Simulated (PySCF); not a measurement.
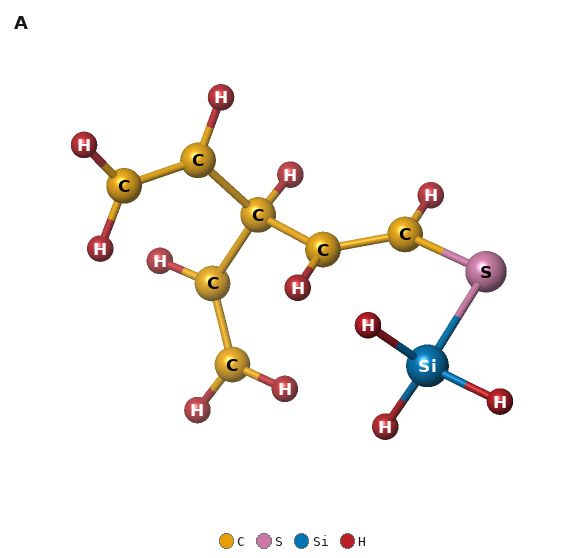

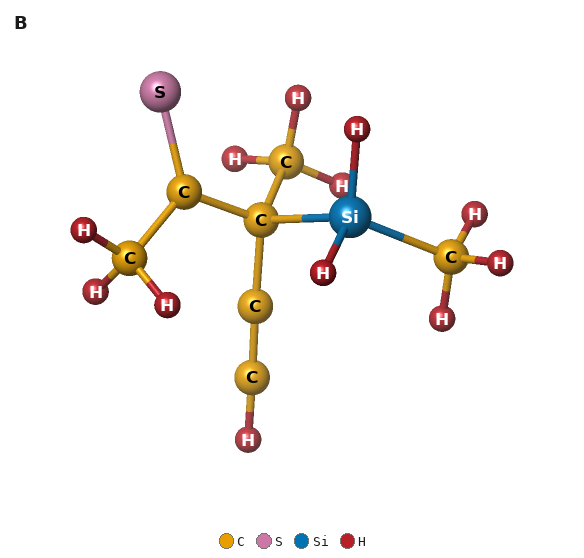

2 stationary structures of one formula. Geometries: GFN2-xTB. Electronic energies: PBE0/pcSseg-1 (PySCF 2.14.0), without zero-point energy. No frequency run is at hand to confirm each as a minimum. Each is one conformer, not always the lowest.

> Are they conformers, stereoisomers or constitutional isomers?

They are constitutional isomers of C7H12SSi: A `C=CC(C=C)/C=C/S[SiH3]`, B `C#C[C@](C)([SiH2]C)C(C)=S`.

> Rank them by energy, lowest first.

A is lowest; B lies 31.5 kJ/mol above it.

The geometry is semi-empirical. Around Si such bond lengths and angles can be off by a tenth of an ångström or more and by several degrees, and values that hang on the shape move with them.

Of two timed runs behind this (PBE0/pcSseg-1 NMR shielding; inputs of 21 atoms), the shorter took 92 s of wall time and the longer 1.8 min, on one thread of Arm Neoverse N1. The hosts were shared with other jobs, which can slow a run.
